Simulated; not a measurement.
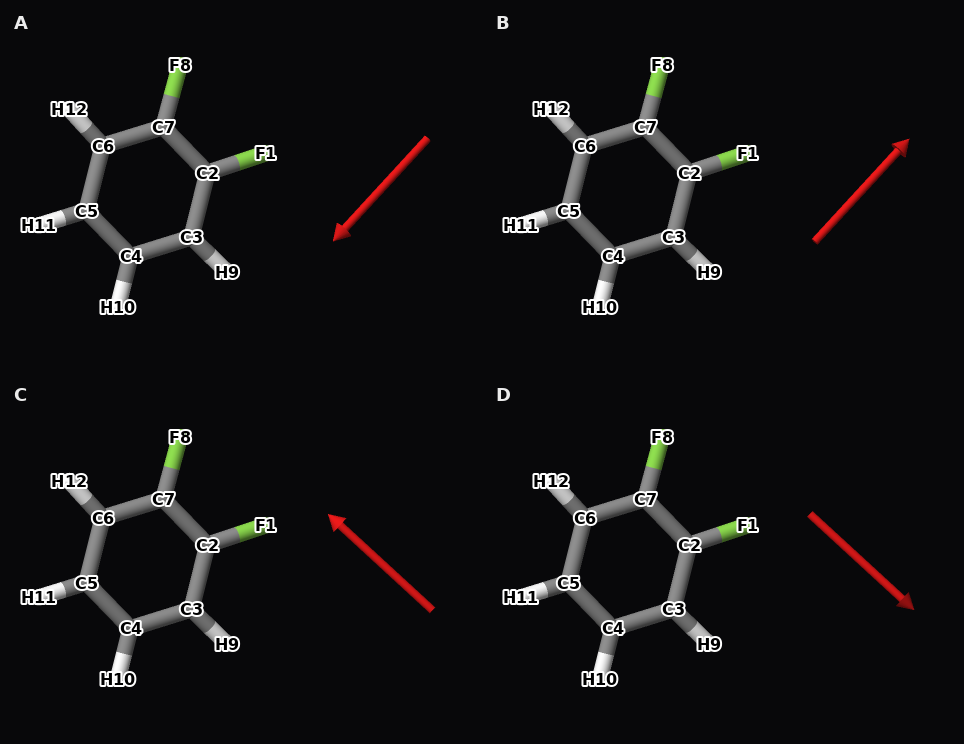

The same molecule four times, each with an arrow. The geometry was computed by an optimisation with PBE0-D4/def2-TZVP. Method: RKS B3LYP-D4/def2-TZVPP.

Which arrow points along the dipole moment, from the negative to the positive end?

Answer. A. The dipole moment is 2.42 D; it points from the side of F1, F8 to the side of H10, H11 (the outermost atoms at the two ends).

Run time: the B3LYP-D4/def2-TZVPP single point behind this (12 atoms in its input) took 5.5 s on one NVIDIA H100 GPU, with 2 threads of AMD EPYC 7R13. The host and GPU were shared with other jobs. The program was a development build.
